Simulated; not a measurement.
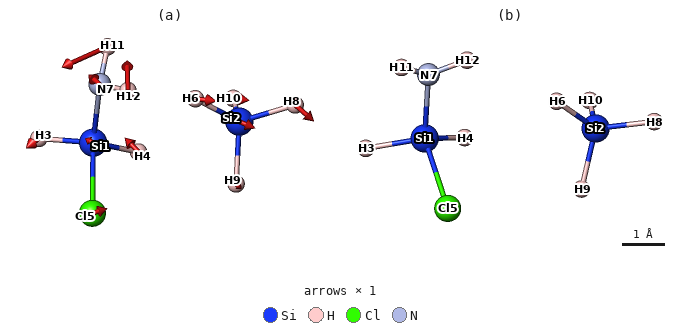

The structure of Si$_{2}$NH$_{8}$Cl before (left) and after (right) a relaxation, at one scale. The red arrows give the displacements, at their true length.

The picture is a ball-and-stick view, seen at a tilt.

The run was meant to prepare an end point of a later path (reaction) calculation, from a guessed geometry; whether the relaxed structure still is that end point isn't judged here.

Level of theory: UKS B3LYP-D4/cc-pVDZ.

The input:
```yaml
crystal:
  periodic: [false, false, false]
  atoms:
    - { symbol: Si, position_ang: [-1.310369, 0.57358, -0.802953] }
    - { symbol: Si, position_ang: [1.035009, -1.23825, 1.1182] }
    - { symbol: H, position_ang: [-2.183825, 0.627339, -2.007209] }
    - { symbol: H, position_ang: [-1.173173, -0.847559, -0.372192] }
    - { symbol: Cl, position_ang: [-2.24278, 1.581597, 0.779324] }
    - { symbol: H, position_ang: [1.111938, 0.033705, 0.430446] }
    - { symbol: "N", position_ang: [0.184764, 1.493102, -1.134183] }
    - { symbol: H, position_ang: [2.261135, -1.437257, 1.954571] }
    - { symbol: H, position_ang: [-0.167233, -1.295831, 2.001185] }
    - { symbol: H, position_ang: [0.964453, -2.327984, 0.097277] }
    - { symbol: H, position_ang: [0.844541, 1.052026, -1.773394] }
    - { symbol: H, position_ang: [0.675541, 1.785531, -0.291073] }
magnetization:
  spin_polarized: true
basis:
  gaussian: { orbitals: cc-pVDZ }
hamiltonian:
  xc: b3lyp
  dispersion: d4
relax:
  f_tol: 0.03
  max_steps: 50
```

Command:
```bash
dft run input.yaml --threads 4 --pin off --max-ram 5120MiB --backend cpu --events-out ev --progress --plain --runs-dir out
```

### What changed between the two?

The atom that moves furthest after the best rigid fit is H11 (1.49 Å). Largest moves by element: H 1.49 Å, N 0.49 Å, Si 0.43 Å, Cl 0.40 Å. Among the contacts that change: Si1–N7 1.786 → 1.731 Å, Si2–H6 1.448 → 1.497 Å, Si1–Cl5 2.095 → 2.121 Å. Bond angles that change, for instance: Cl5–Si1–N7 105.4° → 115.1°, H4–Si1–N7 117.8° → 108.3°, H3–Si1–H4 108.8° → 113.5°. The energy falls by 36.3 kJ/mol in 29 accepted moves (32 points after the start). The largest force component goes from 1.1 to 0.019 eV/Å. The line search rejected the trial steps at points 3, 11, 30 of the run, counted from 0. The forces were under the threshold at step 19 (counted from 0), but the run went on from there. Cost: 2.5 min on 4 threads of Arm Neoverse N1 (shared host), peak memory 0.37 GiB.
